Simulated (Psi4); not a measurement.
CF$_{2}$NSi (charge +1): single-point calculation

- system: CF$_{2}$NSi, charge +1
- method: TPSS/aug-cc-pVDZ, RKS (Psi4 1.11)

The geometry is that of the parent species in another charge or spin state. The geometry comes from this level: PBE0-D4/def2-TZVP.

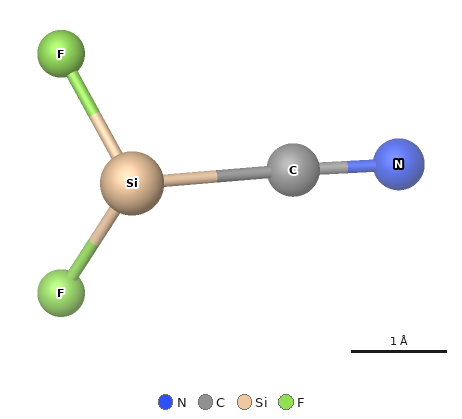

Fig. 1: The structure (ball-and-stick view, seen at a tilt).

### Results in brief

```tsv
quantity	value
outcome	converged
total energy	−581.788156 hartree
basis functions	119
HOMO	−15.42 eV
LUMO	−13.38 eV
hardware	1 thread of Intel Xeon (Granite Rapids), 64 GiB of memory available, shared host
wall time	35 s
peak memory	0.73 GiB
```

### Input (job.in)
```
memory 2200 mb

molecule geom {
  1 1
  N      1.426100    -1.103800     1.364300
  C      0.743000    -0.566400     0.607500
  Si    -0.192800     0.214100    -0.773500
  F     -1.655600    -0.382400    -0.757500
  F     -0.270900     1.764900    -0.482300
  units angstrom
  symmetry c1
}

set globals {
  puream               true
  e_convergence        1e-09
  d_convergence        1e-08
  scf_type             pk
  dft_radial_points    99
  dft_spherical_points 590
}

result, w = energy("tpss/aug-cc-pVDZ", return_wfn=True)
oeprop(w, "MULLIKEN_CHARGES", "QUADRUPOLE", "LOWDIN_CHARGES", title="TPSS")
```

Launch command:
```bash
psi4 job.in job.out -n 1
```

### Log
```
Psi4 1.11 release

   => Loading Basis Set <=

    Name: AUG-CC-PVDZ
    Role: ORBITAL
    Keyword: BASIS

         ---------------------------------------------------------
                                   SCF
                              RKS Reference
                        1 Threads,   2098 MiB Core
         ---------------------------------------------------------

  ==> Geometry <==

    Molecular point group: c1
    Full point group: C1

    Geometry (in Angstrom), charge = 1, multiplicity = 1:

       Center              X                  Y                   Z               Mass
    ------------   -----------------  -----------------  -----------------  -----------------
         N            1.568620617295    -1.212542188367     1.568699127262    14.003074004430
         C            0.885520617295    -0.675142188367     0.811899127262    12.000000000000
         SI          -0.050279382705     0.105357811633    -0.569100872738    27.976926534650
         F           -1.513079382705    -0.491142188367    -0.553100872738    18.998403162730
         F           -0.128379382705     1.656157811633    -0.277900872738    18.998403162730

  Running in c1 symmetry.

  Rotational constants: A =      0.24109  B =      0.10108  C =      0.07582 [cm^-1]
  Rotational constants: A =   7227.81044  B =   3030.17757  C =   2273.13906 [MHz]
  Nuclear repulsion =  200.026103011271232

  Charge       = 1
  Multiplicity = 1
  Electrons    = 44
  Nalpha       = 22
  Nbeta        = 22

  ==> Algorithm <==

  SCF Algorithm Type is PK.
  DIIS enabled.
  MOM disabled.
  Fractional occupation disabled.
  Guess Type is SAD.
  Energy threshold   = 1.00e-09
  Density threshold  = 1.00e-08
  Integral threshold = 1.00e-12

  ==> Primary Basis <==

  Basis Set: AUG-CC-PVDZ
    Blend: AUG-CC-PVDZ
    Number of shells: 47
    Number of basis functions: 119
    Number of Cartesian functions: 129
    Spherical Harmonics?: true
    Max angular momentum: 2

  ==> DFT Potential <==

   => LibXC <=

    Version 7.1.2

   => Composite Functional: TPSS <=

    TPSS Meta-GGA XC Functional

    Deriv               =              1
    GGA                 =           TRUE
    Meta                =           TRUE

    Exchange Hybrid     =          FALSE
    MP2 Hybrid          =          FALSE

   => Exchange Functionals <=

    1.0000   XC_MGGA_X_TPSS

   => Correlation Functionals <=

    1.0000   XC_MGGA_C_TPSS

   => LibXC Density Thresholds  <==

    XC_MGGA_C_TPSS:  1.00E-15
    XC_MGGA_X_TPSS:  1.00E-15

   => Molecular Quadrature <=

    Radial Scheme          =       TREUTLER
    Pruning Scheme         =           NONE
    Nuclear Scheme         =       TREUTLER

    Blocking Scheme        =         OCTREE
    BS radius alpha        =              1
    Pruning alpha          =              1
    Radial Points          =             99
    Spherical Points       =            590
    Total Points           =         284142
    Total Blocks           =           2130
    Max Points             =            256
    Max Functions          =            119
    Weights Tolerance      =       1.00E-15

  ==> Integral Setup <==

  Using in-core PK algorithm.
   Calculation information:
      Number of atoms:                   5
      Number of AO shells:              47
      Number of primitives:            153
      Number of atomic orbitals:       129
      Number of basis functions:       119

      Integral cutoff                 1.00e-12
      Number of threads:                 1

  Performing in-core PK
  Using 50986740 doubles for integral storage.
  We computed 611574 shell quartets total.
  Whereas there are 636756 unique shell quartets.

  ==> DiskJK: Disk-Based J/K Matrices <==

    J tasked:                  Yes
    K tasked:                   No
    wK tasked:                  No
    Memory [MiB]:             1529
    Schwarz Cutoff:          1E-12

  Cached 2.1% of DFT collocation blocks in 0.043 [GiB].

  Minimum eigenvalue in the overlap matrix is 3.5970546900E-04.
  Reciprocal condition number of the overlap matrix is 5.2835219105E-05.
    Using symmetric orthogonalization.

  ==> Pre-Iterations <==

  SCF Guess: Superposition of Atomic Densities via on-the-fly atomic UHF (no occupation information).

   -------------------------
    Irrep   Nso     Nmo
   -------------------------
     A        119     119
   -------------------------
    Total     119     119
   -------------------------

  ==> Iterations <==

                        Total Energy        Delta E     RMS |[F,P]|

   @RKS iter SAD:  -581.53968098157111   -5.81540e+02   0.00000e+00
   @RKS iter   1:  -581.49733616143328    4.23448e-02   6.33566e-03 DIIS/ADIIS
   @RKS iter   2:  -577.58504578274994    3.91229e+00   1.87964e-02 DIIS/ADIIS
   @RKS iter   3:  -581.48657034516168   -3.90152e+00   6.92519e-03 DIIS/ADIIS
   @RKS iter   4:  -581.77426608447229   -2.87696e-01   1.38146e-03 DIIS/ADIIS
   @RKS iter   5:  -581.78135336594619   -7.08728e-03   7.67546e-04 DIIS/ADIIS
   @RKS iter   6:  -581.78751116918045   -6.15780e-03   3.19739e-04 DIIS/ADIIS
   @RKS iter   7:  -581.78810884793620   -5.97679e-04   7.16525e-05 DIIS
   @RKS iter   8:  -581.78815431690930   -4.54690e-05   1.20349e-05 DIIS
   @RKS iter   9:  -581.78815552072126   -1.20381e-06   1.42526e-06 DIIS
   @RKS iter  10:  -581.78815553117829   -1.04570e-08   6.84755e-07 DIIS
   @RKS iter  11:  -581.78815553616357   -4.98528e-09   8.82115e-08 DIIS
   @RKS iter  12:  -581.78815553619086   -2.72848e-11   7.03081e-08 DIIS
   @RKS iter  13:  -581.78815553621473   -2.38742e-11   1.57735e-08 DIIS
   @RKS iter  14:  -581.78815553621678   -2.04636e-12   5.73111e-09 DIIS
  Energy and wave function converged.

  ==> Post-Iterations <==

   Electrons on quadrature grid:
      Ntotal   =   43.9999958212 ; deviation = -4.179e-06

    Orbital Energies [Eh]
    ---------------------

    Doubly Occupied:

       1A    -66.165380     2A    -24.743188     3A    -24.743187
       4A    -14.405070     5A    -10.299706     6A     -5.568548
       7A     -3.947860     8A     -3.943743     9A     -3.941695
      10A     -1.432511    11A     -1.414138    12A     -1.113586
      13A     -0.844836    14A     -0.753098    15A     -0.736065
      16A     -0.699715    17A     -0.671292    18A     -0.668312
      19A     -0.654479    20A     -0.583565    21A     -0.572078
      22A     -0.566529

    Virtual:

      23A     -0.491541    24A     -0.318214    25A     -0.309712
      26A     -0.193377    27A     -0.192882    28A     -0.170922
      29A     -0.155860    30A     -0.118953    31A     -0.098739
      32A     -0.089178    33A     -0.070481    34A     -0.063354
      35A     -0.053857    36A     -0.053418    37A     -0.037936
      38A     -0.019821    39A      0.016235    40A      0.021954
      41A      0.024413    42A      0.025441    43A      0.030549
      44A      0.031620    45A      0.056037    46A      0.062442
      47A      0.068285    48A      0.081357    49A      0.090298
      50A      0.115932    51A      0.132653    52A      0.154505
      53A      0.161776    54A      0.190144    55A      0.202578
      56A      0.213049    57A      0.218090    58A      0.232939
      59A      0.265871    60A      0.298483    61A      0.310887
      62A      0.367615    63A      0.393133    64A      0.404563
      65A      0.408162    66A      0.432689    67A      0.467766
      68A      0.502877    69A      0.546783    70A      0.559591
      71A      0.591174    72A      0.591307    73A      0.631020
      74A      0.656424    75A      0.669350    76A      0.787438
      77A      0.865749    78A      0.890725    79A      0.911067
      80A      0.996632    81A      1.020603    82A      1.021451
      83A      1.045699    84A      1.050676    85A      1.057392
      86A      1.105360    87A      1.105920    88A      1.116228
      89A      1.150926    90A      1.157932    91A      1.191387
      92A      1.194816    93A      1.263023    94A      1.273156
      95A      1.385209    96A      1.439544    97A      1.468081
      98A      1.513866    99A      1.648016   100A      1.653946
     101A      1.950770   102A      2.029502   103A      2.029604
     104A      2.248473   105A      2.279363   106A      2.420470
     107A      2.481769   108A      2.504869   109A      2.825813
     110A      4.102816   111A      4.115970   112A      4.116196
     113A      4.163746   114A      4.226795   115A      4.257648
     116A      4.271779   117A      4.279375   118A      4.313813
     119A      4.317599

    Final Occupation by Irrep:
              A
    DOCC [    22 ]
    NA   [    22 ]
    NB   [    22 ]

  @RKS Final Energy:  -581.78815553621678

   => Energetics <=

    Nuclear Repulsion Energy =            200.0261030112712319
    One-Electron Energy =               -1189.9098992037786502
    Two-Electron Energy =                 461.9439572232946603
    DFT Exchange-Correlation Energy =     -53.8483165670040549
    Empirical Dispersion Energy =           0.0000000000000000
    VV10 Nonlocal Energy =                  0.0000000000000000
    Total Energy =                       -581.7881555362167774

Computation Completed

Properties will be evaluated at   0.000000,   0.000000,   0.000000 [a0]

Properties computed using the SCF density matrix

 Multipole Moments:

 ------------------------------------------------------------------------------------
     Multipole            Electronic (a.u.)      Nuclear  (a.u.)        Total (a.u.)
 ------------------------------------------------------------------------------------

 L = 1.  Multiply by 2.5417464519 to convert [e a0] to [Debye]
 Dipole X            :         -1.1488322            1.5428249            0.3939927
 Dipole Y            :          1.0264248           -1.0932037           -0.0667789
 Dipole Z            :         -2.2284266            0.7669656           -1.4614610
 Magnitude           :                                                    1.5151099

 ------------------------------------------------------------------------------------

	total time  =         34 seconds =       0.57 minutes

Properties will be evaluated at   0.000000,   0.000000,   0.000000 [a0]

Properties computed using the TPSS density matrix

 Multipole Moments:

 ------------------------------------------------------------------------------------
     Multipole            Electronic (a.u.)      Nuclear  (a.u.)        Total (a.u.)
 ------------------------------------------------------------------------------------

 L = 1.  Multiply by 2.5417464519 to convert [e a0] to [Debye]
 Dipole X            :         -1.1488322            1.5428249            0.3939927
 Dipole Y            :          1.0264248           -1.0932037           -0.0667789
 Dipole Z            :         -2.2284266            0.7669656           -1.4614610
 Magnitude           :                                                    1.5151099

 L = 2.  Multiply by 1.3450342976 to convert [e a0^2] to [Debye ang]
 Quadrupole XX       :       -173.8616802          152.5461821          -21.3154980
 Quadrupole XY       :         43.3534718          -43.5695687           -0.2160969
 Quadrupole XZ       :       -107.3018375          106.3899992           -0.9118383
 Quadrupole YY       :       -164.6855125          142.9812563          -21.7042562
 Quadrupole YZ       :         68.4447114          -68.3518917            0.0928197
 Quadrupole ZZ       :       -122.1129173          104.1444145          -17.9685028
 Traceless XX        :        -20.3083102           19.3222311           -0.9860790
 Traceless YY        :        -11.1321425            9.7573053           -1.3748372
 Traceless ZZ        :         31.4404527          -29.0795364            2.3609162

 ------------------------------------------------------------------------------------
  Mulliken Charges: (a.u.)
   Center  Symbol    Alpha    Beta     Spin     Total
       1     N     3.52944  3.52944  0.00000 -0.05888
       2     C     2.96485  2.96485  0.00000  0.07030
       3    SI     6.11249  6.11249  0.00000  1.77502
       4     F     4.69661  4.69661  0.00000 -0.39322
       5     F     4.69661  4.69661  0.00000 -0.39322

   Total alpha = 22.00000, Total beta = 22.00000, Total charge =  1.00000

  Lowdin Charges: (a.u.)
   Center  Symbol    Alpha    Beta     Spin     Total
       1     N     3.42496  3.42496  0.00000  0.15009
       2     C     3.06557  3.06557  0.00000 -0.13114
       3    SI     6.38804  6.38804  0.00000  1.22392
       4     F     4.56072  4.56072  0.00000 -0.12144
       5     F     4.56072  4.56072  0.00000 -0.12143

  Total alpha = 22.00000, Total beta = 22.00000, Total charge =  1.00000

    Psi4 run time: 0:00:34.40
```

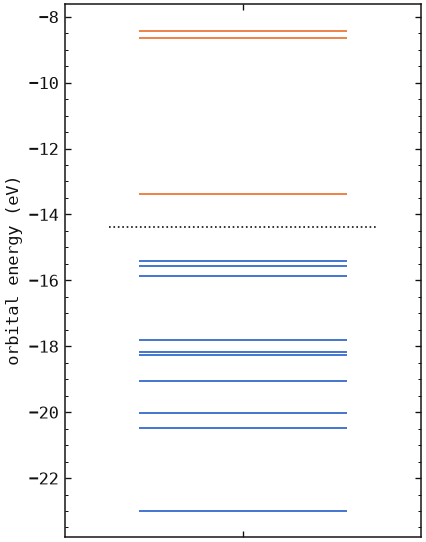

Fig. 2: Orbital energies near the frontier; the dotted line parts filled from empty levels, and levels within 0.02 eV of each other stand side by side. Highest filled −15.42 eV, lowest empty −13.38 eV, 2.04 eV apart.

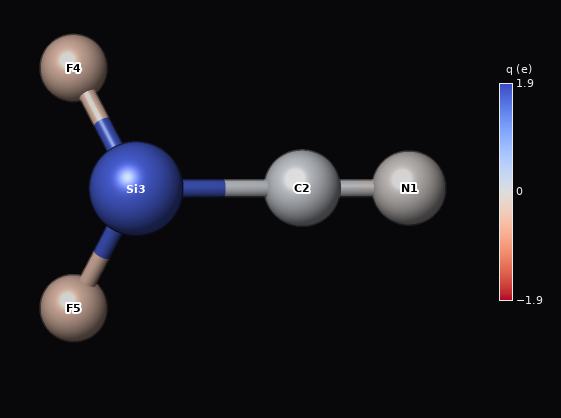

Fig. 3: Mulliken charges, as the colour of each atom (ball-and-stick view, seen on its broad side; atoms are numbered from 1 in the order of the input). By element: N −0.06, C +0.07, Si +1.78 and F −0.39 e.
